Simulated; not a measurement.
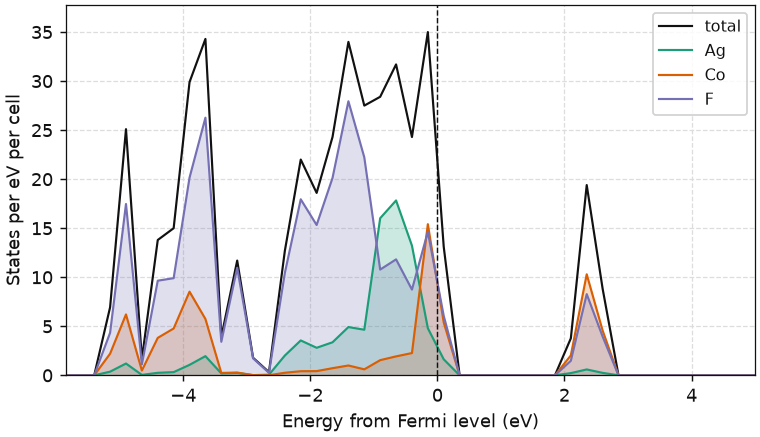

Density of states. Energies are counted from the Fermi level. The partial curves are projected on Löwdin-orthogonalised atomic shells.

Structure: CoAgF6, space group P4_2/mcm, 16 atoms in the cell; a = 4.84 Å, b = 4.84 Å, c = 9.32 Å, α = 90.00°, β = 90.00°, γ = 90.00°.

DFT with r2SCAN, PAW plane waves, no spin polarisation, 7×7×4 k mesh, Fermi-Dirac smearing of 0.1 eV.

Question: What is the density of states at the Fermi level?

Answer: It is a metal. The density of states at the Fermi level isn't well fixed here: it changes fast, and within 0.3 eV it runs from 2.6 to 35 per eV and cell.

The run has no spin polarisation, so a magnetic state may lie lower. The structure was built from a prototype or by substitution, so it need not be a known phase. The atoms aren't at rest in this cell (largest force 0.9 eV/Å), so the relaxed material can differ. The cell is at −9 GPa in this functional.

Cost: the run behind this (16 atoms in its input) took 3 min (wall time) on one thread (processor not recorded). The program was a development build.
